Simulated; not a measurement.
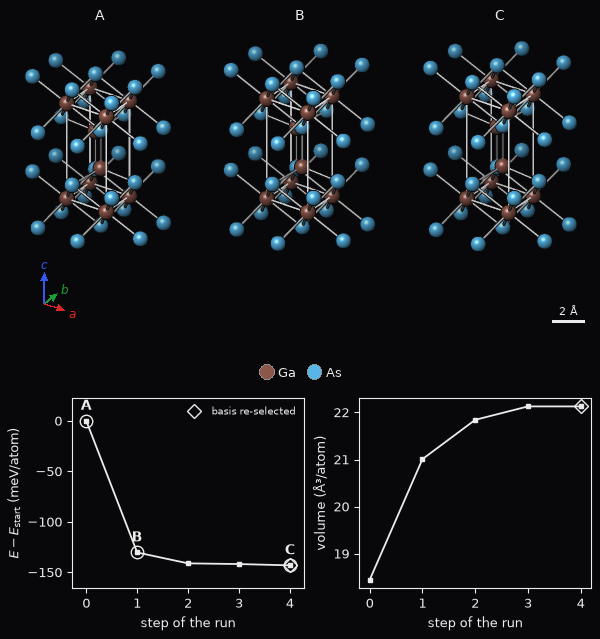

Frames of a relaxation of solid Ga$_{3}$As$_{2}$ (built on the A-type sesquioxide_164 type) (coarse preliminary run), marked on the history of the run. Style: ball-and-stick. Shown: the cell of the calculation, slightly off an axis.

Case: anti-A-type sesquioxide type (P-3m1, No. 164).

Method: DFT PBE, scalar-relativistic, plane waves, PAW. (plane-wave cutoff 420 eV; k-point mesh 6 × 6 × 4; occupations gaussian; smearing width 0.1 eV; no spin polarisation; cell and atoms relaxed; force threshold 0.04 eV/Å; at most 70 steps)

Q: What happens along the run?

A: The largest moves relative to the cell, 0.019 Å, are those of Ga atoms. Largest moves by element: Ga 0.019 Å, As 0.005 Å. The drawn cell changes as follows: a = b 4.091 → 4.334 Å (+6.0 %), c 6.364 → 6.800 Å (+6.8 %); the volume changes by +20.0 %. Near-neighbour distances that change, for instance: As–Ga 2.830 → 3.004 Å, As–Ga 2.546 → 2.706 Å, As–Ga 2.463 → 2.619 Å. The space group stays P-3m1 (No. 164). The energy falls by 143 meV per atom in 3 accepted moves (4 points after the start). The largest force component goes from 0.86 to 0.018 eV/Å. Pressure: 14.61 GPa at the start and 0.05 GPa at the end. At 1 point the geometry stayed and the basis and grid were re-selected for the new cell (energy shift of 1.3 meV per atom at most each time). Energy changes below include the shifts from bases selected anew. From step 0 to 1: volume +13.9 %, energy −130 meV per atom. From step 1 to 4: Ga atoms move most (0.02 Å), volume +5.3 %, energy −12.7 meV per atom.

```
step  E − E(0), meV/atom  largest force component, eV/Å  pressure, GPa  volume, Å³/atom                      note
   0                0.00                         0.8584          14.61           18.446                          
   1             -130.33                         0.2558           3.30           21.008                          
   2             -141.10                         0.0686           0.76           21.842                          
   3             -141.79                         0.0191          -0.03           22.127                          
   4             -143.07                         0.0184           0.05           22.127  same geometry, new basis
```

Timing: the PBE cell relaxation behind this (5 atoms in its input) needed 32 s of wall time on one thread of Arm Neoverse V2, with a peak memory of 0.41 GiB. Launch command: `dft run input.yaml --threads 1 --pin off --max-ram 2560MiB --backend cpu --events-out ev --progress --plain --runs-dir out`. The host was shared, and the program was a development build.
